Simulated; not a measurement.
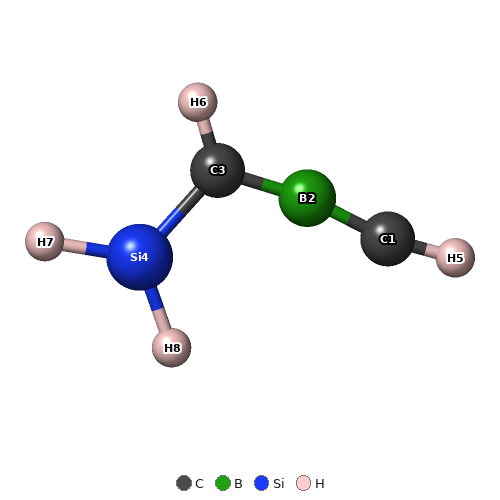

The system is C2H4BSi, SMILES [CH+]=BC=[SiH2], charge +1; the picture shows the reference structure. 
- Coordinates scanned: (1) bond length B2–C3; (2) bond length C3–H6.
- Nothing is relaxed (all other coordinates rigid).
- The grid has 9 × 9 points.
- Energies are in kcal/mol, from the lowest grid point.
- The calculation used RKS r2SCAN-D4/def2-TZVP.

Its coordinates:

```xyz
8

C    -0.0012    2.0835   -0.8875
B     0.1928    1.0946    0.0588
C     0.3081   -0.0858    0.8727
Si   -0.2185   -1.5856    0.0800
H    -0.0766    2.9809   -1.4736
H     0.6846   -0.0836    1.8936
H    -0.1733   -2.8929    0.7572
H    -0.7158   -1.5110   -1.3011
```

Range: bond length B2–C3 from 1.208 to 1.870 Å; bond length C3–H6 from 0.936 to 1.523 Å.

What will the energy surface look like?

Answer. The lowest grid point is at bond length B2–C3 = 1.456 Å, bond length C3–H6 = 1.083 Å. No other kind of well shows on this grid. The highest grid point, bond length B2–C3 = 1.870 Å, bond length C3–H6 = 1.523 Å, lies 79.4 kcal/mol above the lowest. Round the minimum the two coordinates are nearly uncoupled.

```
bond length C3–H6 ↓, bond length B2–C3 →  1.208  1.291  1.374  1.456  1.539  1.622  1.704  1.787  1.870
                                   1.523   69.7   47.1   37.2   35.8   39.8   47.4   57.1   68.0   79.4
                                   1.450   62.0   39.2   29.2   27.7   31.7   39.2   48.8   59.7   71.1
                                   1.377   54.5   31.6   21.4   19.8   23.7   31.2   40.8   51.6   63.0
                                   1.303   47.4   24.3   14.1   12.4   16.2   23.7   33.2   44.0   55.4
                                   1.230   41.4   18.3    7.9    6.1    9.9   17.3   26.8   37.6   49.0
                                   1.156   37.2   13.9    3.5    1.6    5.3   12.7   22.1   32.9   44.3
                                   1.083   35.8   12.4    1.9    0.0    3.7   11.0   20.4   31.2   42.6
                                   1.009   38.8   15.4    4.8    2.9    6.5   13.8   23.2   33.9   45.3
                                   0.936   48.4   24.9   14.4   12.4   16.0   23.2   32.6   43.4   54.8
```

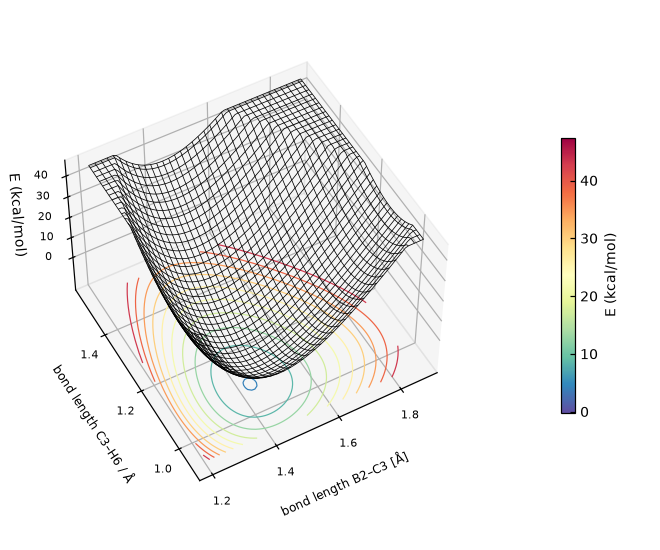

The picture shows a relief with its contours projected below, any walls above the top of the colour scale cut off. Between grid points the surface is interpolated.

Each point was launched as `dft run input.yaml --threads 1 --pin off --max-ram 2560MiB --backend cpu --events-out ev --progress --plain --runs-dir out`. Time for the 81 points that were run: 16 min on 1 thread of Arm Neoverse V1, with other jobs on the host.
